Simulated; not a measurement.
**Redistribution: C3H6 + C4H11N → C3H7N + C4H10**

Species: C3H6 (cyclopropane) `C1CC1`, singlet; C4H11N (butylamine) `CCCCN`, singlet; C3H7N (cyclopropylamine) `NC1CC1`, singlet; C4H10 (butane) `CCCC`, singlet. The partners trade H for NH2; both sit on C, so the bond types are kept.

Shapes, held fixed at every level: PBE0-D4/def2-TZVP. Flexible molecules stand in one conformer, not always the lowest. Programs: an electronic-structure code. Electronic energies: no zero-point or thermal term.

| level | kind | ΔE (kJ/mol) | less CCSD(T)/CBS estimate |
| --- | --- | --- | --- |
| PBE-D4/def2-TZVPP | GGA | -15.2 | -1.7 |
| PBE0-D4/def2-TZVPP | global hybrid | -15.0 | -1.5 |
| wB97M-V/def2-TZVPP | range-separated hybrid | -13.9 | -0.4 |
| B2PLYP/def2-TZVPP | double hybrid | -15.4 | -1.9 |
| MP2/def2-TZVPP | perturbation theory | -13.3 | +0.2 |
| CCSD(T)/def2-TZVPP | coupled cluster or CI | -12.8 | +0.7 |
| CCSD/def2-TZVPP | coupled cluster or CI | -13.1 | +0.4 |
| CCSD(T)/CBS estimate | coupled cluster or CI | -13.5 | 0.0 |

The highest level, CCSD(T)/CBS estimate, gives ΔE = -13.5 kJ/mol; the levels span -15.4 to -12.8. The column of differences is taken from that level and isn't an error. No measured value is set beside it here. The CBS estimate extrapolates MP2 from def2-TZVPP and def2-QZVPP and adds CCSD(T) − MP2 in the triple-zeta set, cores frozen.

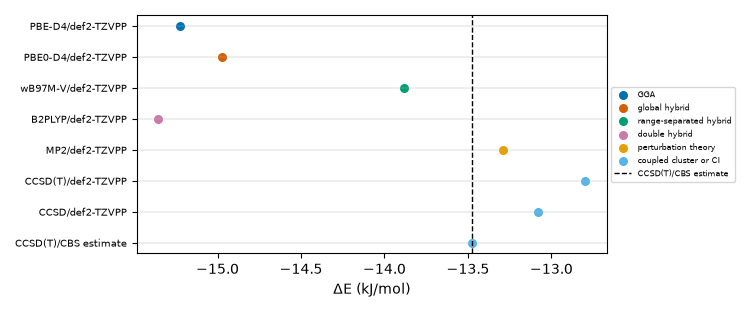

The values of the table, level by level.

Time and hardware: 23 of the runs behind this (inputs of 9 to 16 atoms) took 1.4 s to 3.1 min of wall time each (median 4.7 s), on 2 to 4 threads of Arm Neoverse V2 or Intel Xeon 6975P-C (where recorded), plus one NVIDIA H100 GPU for one of the runs. Some hosts and some GPUs were shared with other jobs. The program was a development build.
